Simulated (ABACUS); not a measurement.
System: HfIn₄SiO₆, space group P312 (No. 149) (cell built by us, not taken from a database).

Starting cell:
```
Hf In Si O
1.0
     5.27743    0.00000    0.00000
    -2.63872    4.57039    0.00000
     0.00000    0.00000   10.55905
Hf In Si O
1 4 1 6
Direct
  0.66667 0.33333 0.00000
  0.00000 0.00000 0.30446
  0.00000 0.00000 0.69554
  0.33333 0.66667 0.78919
  0.33333 0.66667 0.21081
  0.00000 0.00000 0.00000
  0.97300 0.70496 0.89972
  0.29504 0.02700 0.10028
  0.29504 0.26804 0.89972
  0.73196 0.70496 0.10028
  0.73196 0.02700 0.89972
  0.97300 0.26804 0.10028
```

Computed with ABACUS 3.10.1: DFT in plane waves or numerical atomic orbitals with pseudopotentials, no spin polarisation; energies at scaled volumes of the given cell, shape and fractions fixed, counted from the fit's minimum, third-order Birch-Murnaghan fit. Level: PBEsol.

```
         setting                              value
          k mesh                              4×4×2
     occupations                        Fermi–Dirac
  smearing width                            0.05 eV
      potentials  PseudoDojo NC SR 0.5 PBE standard
     wave cutoff                            1143 eV
  density cutoff                            4572 eV
program settings                           basis pw
```

Describe the result: the energy and pressure against volume. The volume takes the values 19.95, 20.80, 21.65, 22.50 Å³/atom.

A third-order Birch–Murnaghan fit gives V0 = 20.47 Å³/atom, B0 = 88.3 GPa and B′ = 3.9. The energy is 3.74 meV/atom at volume 19.95 Å³/atom and 47.47 meV/atom at 22.50 Å³/atom; the lowest computed point is at volume 20.80 Å³/atom (1.45 meV/atom). The pressure falls from 2.35 GPa at volume 19.95 Å³/atom to −6.93 GPa at 22.50 Å³/atom, and changes sign near 20.48 Å³/atom.

```csv
volume (Å³/atom),energy (meV/atom),pressure (GPa)
19.95,3.74,2.35
20.80,1.45,-1.39
21.65,17.13,-4.45
22.50,47.47,-6.93
```

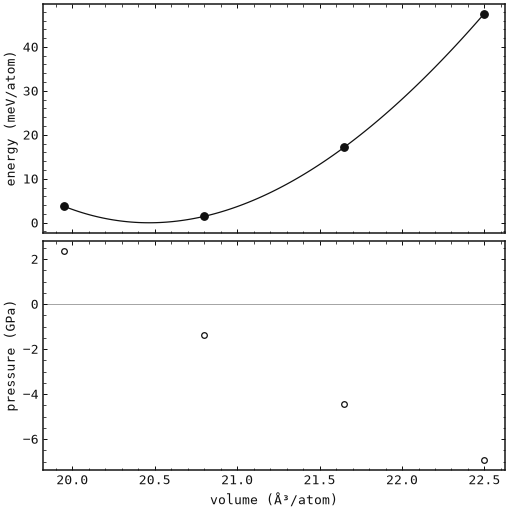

Keep in mind: shape and atomic fractions are frozen while scaling, which makes layered, chain and framework solids too stiff.

Cost: 4 of the runs behind this (PBEsol equation of state; inputs of 12 atoms) took 1.7 to 2 min of wall time each, on 4 MPI ranks of AMD EPYC 9R45 (Zen 5). The hosts were shared, so the times are rough.
